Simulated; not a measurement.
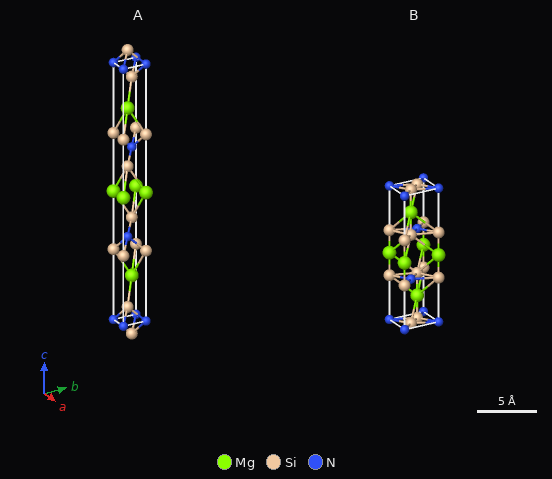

Two geometries of crystalline MgSi2N (a generated structure, set up in R-3m) (coarse preliminary run), drawn at one scale. One is the start of a relaxation, the other its converged end. A ball-and-stick model of the conventional cell (3 times the calculation's cell), seen slightly off an axis. Lengths and directions refer to the drawn axes.

The calculation used DFT PBE, scalar-relativistic, plane waves, PAW. (plane-wave cutoff 420 eV; k-point mesh 6 × 6 × 6; occupations gaussian; smearing width 0.1 eV; no spin polarisation; cell and atoms relaxed; force threshold 0.04 eV/Å; at most 70 steps)

**Which one is relaxed?**

Structure A is the relaxed one. After 30 accepted moves (35 points after the start) the energy has fallen by 1762 meV per atom. Largest force component: 9.2 eV/Å at the start, 0.038 eV/Å at the end. The pressure goes from 23.53 to −0.04 GPa. The line search rejected the trial steps at points 7, 27 of the run, counted from 0. At 3 points the geometry stayed and the basis and grid were re-selected for the new cell (energy shift of 71.4 meV per atom at most each time). The largest moves relative to the cell, 1.28 Å, are those of Si atoms. N and Mg stay in place. Cell: a = b 4.271 → 2.828 Å (−33.8 %), c 11.608 → 22.327 Å (+92.3 %). Volume −15.7 %. Near-neighbour distances that change, for instance: Mg–Si 1.961 → 5.052 Å, Si–Si 4.271 → 2.828 Å, Si–Si 2.466 → 3.123 Å, N–Si 2.466 → 2.106 Å. Near contacts open: Mg–Si (1.96 → 5.05 Å). Bond angles that change, for instance: Si–Mg–Si 86.4° → 58.5°, Si–Mg–Si 93.6° → 121.5°, Mg–Si–Mg 86.4° → 58.5°. The space group stays R-3m (No. 166).

Time and hardware: the PBE cell relaxation behind this (4 atoms in its input) took 2.2 min of wall time on one thread of AMD EPYC (Zen 3), with a peak memory of 0.46 GiB. Command: `dft run input.yaml --threads 1 --pin off --max-ram 2560MiB --backend cpu --events-out ev --progress --plain --runs-dir out`. The host was shared, and the program was a development build.
